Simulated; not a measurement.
# Stretching the linear Re chain, part 3 of 3

Does stretching change the magnetism or the channel count of the linear Re chain?

DFT PBE, plane waves, PAW; relaxation of a chain's period (the session's first sound run).

So far, conductance of the lead as this run defines it (G₀): step 3 (the chain at a fixed length, period over the relaxed period …) 6.00; step 7 (period over the relaxed period 1.04, k-mesh 1×1×33) 3.82; step 8 (period over the relaxed period 1.08, k-mesh 1×1×31) 3.50; step 9 (period over the relaxed period 1.13, k-mesh 1×1×30) 3.50; step 10 (period over the relaxed period 1.2, k-mesh 1×1×28) 3.48. Also absolute moment (μB): step 2 (relaxing the period) 2.61; step 7 2.87; step 8 3.05; step 9 3.16; step 10 3.55.

### 11. The chain at a fixed length, period over the relaxed period 1.3, k-mesh 1×1×26

Level of this step: DFT PBE, plane waves, PAW; channels and complex bands of a perfect chain.

The period is set to 1.3 times the relaxed one: longer bonds narrow the bands.

The cell differs from the one that the last finished run ended in (c 2.873 → 3.112 Å).

input.yaml

```yaml
crystal:
  lattice:
    - [7.5, 0.0, 0.0]
    - [0.0, 7.5, 0.0]
    - [0.0, 0.0, 3.1119817732]
  atoms:
    - { symbol: Re, position: [0.5, 0.5, 0.0], spin: 1.58 }
magnetization:
  spin_polarized: true
kpoints:
  mp_grid: { grid: [1, 1, 26] }
scf:
  occupations: { method: fermi_dirac, width: 0.05 }
hamiltonian:
  xc: pbe
output:
  transmission:
    e_range: [-2, 2]
    de: 0.035
    kmesh: [1, 1]
    reduced_basis: true
    leads: [[0, 0]]
  stress: true
```

Started as:

```bash
dft run input.yaml --threads 4 --pin off --max-ram 8192MiB --backend cpu --events-out ev --progress --plain --runs-dir out
```

Numbers of over 12 decimals in the logs are rounded to 6 here.

The program printed:

```text
[...]
Crystal: 1 atoms, lattice volume = 175.049 Å³
Basis set: ecut = 420 eV, 3435 PW (Γ)
Bands: 13, of which v1, the nominal top of the filled ones, is band 8 counted from 1 (7 counted from 0)
Symmetry: 16 space group operations
[...]
k-points: 14 of 26
[...]
Starting moments: Σ|m| = 1.58 μB on 1 of 1 site
[...]
--- Transmission ---
  basis      : 497 plane waves across, 4 finite elements along
  points     : 1, standing for a mesh of 1 x 1
[...]
crystal 0  : Re1, at the sites [0, 0], period 3.1120 Å: whole cells are its period
[...]
filled         : 2.9 meV over the level at which it is neutral
    channels       : 1.000000e0 up, 3.000000e0 down
[...]
[key lines of the parts left out:]
SCF converged after 10 iterations
Magnetization: 4.5828 μB (9.7914 up, 5.2086 down)
Free energy (F): -10861.233318 eV
Fermi energy:    -1.449986 eV
P = ⅓ Tr σ = -1.3489 GPa (-13.489 kbar)
```

It took 17 s on 4 threads of Arm Neoverse V2, shared host; peak memory 0.43 GiB; 57 s of CPU time.

Table of open channels of the lead by energy, zero at the Fermi level:

```
energy (eV)  spin up  spin down
     -2.000        6          1
     -1.790        6          1
     -1.615        3          1
     -1.405        3          1
     -1.195        3          1
     -0.985        3          1
     -0.810        3          1
     -0.600        3          1
     -0.390        1          1
     -0.215        1          3
     -0.005        1          3
      0.205        1          4
      0.415        1          4
      0.590        1          4
      0.800        1          4
      1.010        1          6
      1.185        1          6
      1.395        1          5
      1.605        1          3
      1.815        2          3
```

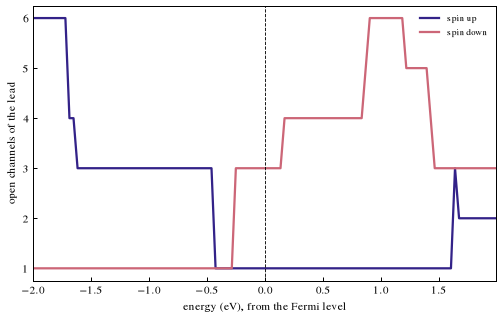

Open channels of the lead against energy.

At the computed energy nearest the Fermi level there are 1 spin-up and 3 spin-down channels, and the thermal average gives 2.00 G₀. The change of length costs 1.312 eV a cell and leaves an absolute moment of 4.58 μB a cell.

### 12. Side by side

Times are for 4 threads of Arm Neoverse V2, shared host. Results by setting:

```
no.  period over the relaxed period  conductance of the lead as this run defines it (G₀)  absolute moment (μB)  energy at zero smearing less the lowest (eV)  time  memory (GiB)
  1                            0.88                                                6.000                     0                                        0.2868  24 s          0.45
  2                            0.92                                                6.000                     0                                             0  18 s          0.43
  3                            0.96                                                6.000                     0                                      0.006040  18 s          0.44
  4                               1                                                6.000                     0                                        0.1944  21 s          0.46
  5                            1.04                                                3.823                 2.869                                        0.2723  30 s          0.53
  6                            1.08                                                3.500                 3.053                                        0.4034  28 s          0.53
  7                            1.13                                                3.500                 3.155                                        0.6630  27 s          0.51
  8                             1.2                                                3.476                 3.553                                         1.082  16 s          0.42
  9                             1.3                                                2.001                 4.583                                         1.506  17 s          0.43
```

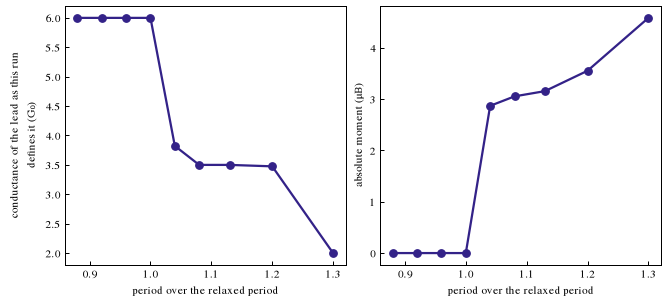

The series as plots.

### 13. A varied input

This step: DFT PBE, plane waves, PAW; channels and complex bands of a perfect chain; changed: output.transmission.e_range = [-80, 80], output.transmission.de = 5, scf.max_iter = 50.

The input of the run at the relaxed period is made doubtful on purpose.

input.yaml

```yaml
crystal:
  lattice:
    - [7.5, 0.0, 0.0]
    - [0.0, 7.5, 0.0]
    - [0.0, 0.0, 2.3938321332]
  atoms:
    - { symbol: Re, position: [0.5, 0.5, 0.0], spin: 1.58 }
magnetization:
  spin_polarized: true
kpoints:
  mp_grid: { grid: [1, 1, 34] }
scf:
  occupations: { method: fermi_dirac, width: 0.05 }
  max_iter: 50
hamiltonian:
  xc: pbe
output:
  transmission:
    e_range: [-80, 80]
    de: 5
    kmesh: [1, 1]
    reduced_basis: true
    leads: [[0, 0]]
  stress: true
```

The program printed:

```text
Error: inconsistent input (output.transmission.e_range, basis.ecutwfc): energies over 52 eV from the Fermi level are not served at this cutoff: ask for nearer ones, or raise it
```

Wall time 0.04 s (4 threads); peak memory 0.07 GiB.

The program refused the input before any cycle.

The program's message: “Error: inconsistent input (output.transmission.e_range, basis.ecutwfc): energies over 52 eV from the Fermi level are not served at this cutoff: ask for nearer ones, or raise it”

The change that led to it: output.transmission.e_range = [-80, 80] and output.transmission.de = 5.

### 14. What came out

```yaml
relaxed_cell_length: 2.394 Å
conductance_at_period_x_0p88: 6.00 G₀
conductance_at_period_x_1p0: 6.00 G₀
conductance_at_period_x_1p13: 3.50 G₀
conductance_at_period_x_1p3: 2.00 G₀
absolute_moment_at_period_x_0p88: 0 μB
absolute_moment_at_period_x_1p0: 0 μB
absolute_moment_at_period_x_1p3: 4.58 μB
```

**Reading.** In these runs no moment survives at the shortest period, and one is present from a factor of 1.04 on: longer bonds narrow the bands, which favours exchange splitting. The conductance goes from 6.00 G₀ at the shortest period to 2.00 G₀ at the longest, while the magnetic state changes too. The relaxation ended on 2.61 μB and the later run at its final period on 0.00 μB; the two differ in mesh and start, so the moment is sensitive to these here. At 0.92 times the period the energy lies 194 meV a cell under that at the relaxed period, so the relaxed period is not the lowest point of this series. Transport is coherent and elastic here: the atoms are frozen, so scattering by vibrations plays no part. Spin-orbit coupling is left out, which matters for the bands of heavy atoms. No search over magnetic orders was made; another may lie lower. For the perfect chain only parallel moments were started; its antiparallel and spiral orders were not tested. Conductances of a perfect chain off the multiples of half a G0 come from band edges within the thermal window; the square box also splits pairs of bands that an isolated chain keeps degenerate, which moves such edges. The lead's cell of one atom keeps the chain straight and evenly spaced; a zigzag or dimerised form may lie lower.

[Logs are printed without paths, hosts, clocks, repeated set-up lines and the standing remarks that a program may print on its own settings, such as how far it seeks lower states.]

[Hosts, paths, dates, database ids (printed as entryN), source tags and the programs' standing remarks are cut or masked in the printed files.]
